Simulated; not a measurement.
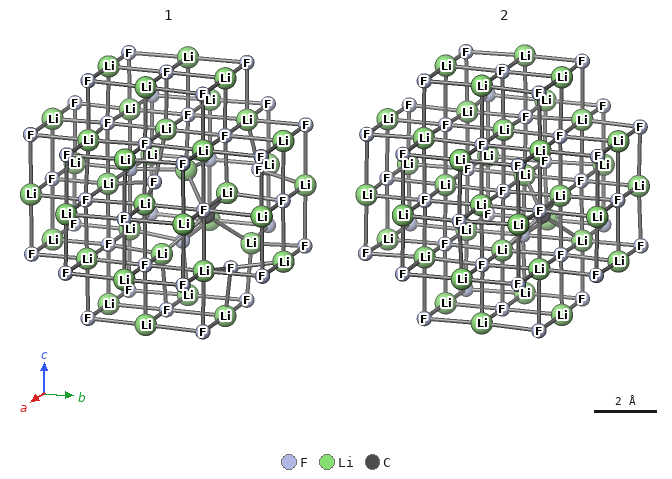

Two geometries of a defect cell of composition F32Li32C (cell charge −1), drawn at one scale. One is the start of a relaxation, the other its converged end. The picture is a ball-and-stick view of the atoms within 5.0 Å of the atom that moves most (axes of the cell of the calculation (origin shifted)), seen slightly off an axis.

Method: DFT, PBEsol, PAW, plane waves. (plane-wave cutoff 420 eV; k-point mesh 1 × 1 × 1; mesh shifted by (0.25, 0.25, 0.25); collinear spin; atoms relaxed in a fixed cell; force threshold 0.03 eV/Å; at most 80 steps)

> Which of the two is the end point?

Structure 1 is the relaxed one. An F atom moves most: 0.60 Å along [1 −1 1]. Largest moves by element: F 0.60 Å, Li 0.22 Å, C 0.04 Å. The cell stays as it was. Near-neighbour distances that change, for instance: C–F 1.666 → 2.300 Å, C–F 1.707 → 2.300 Å, C–F 1.728 → 2.301 Å, F–Li 1.985 → 2.479 Å. Among the angles between lasting bonds that change: Li–F–Li 87.4° → 107.4°, Li–F–Li 88.6° → 107.3°, Li–F–Li 89.4° → 107.6°. Over 5 geometry steps the energy falls by 9.808 eV per cell of the calculation. Largest force component: 5.6 eV/Å at the start, 0.0022 eV/Å at the end. The run took 42 s on 7 threads of Arm Neoverse-V2, peak memory 1.6 GiB.

Limits of the set-up: the periodic images lie only 8.0 Å apart, so the values are limited by the cell's size; the cell is charged, on a uniform background, and energies carry no finite-size correction.
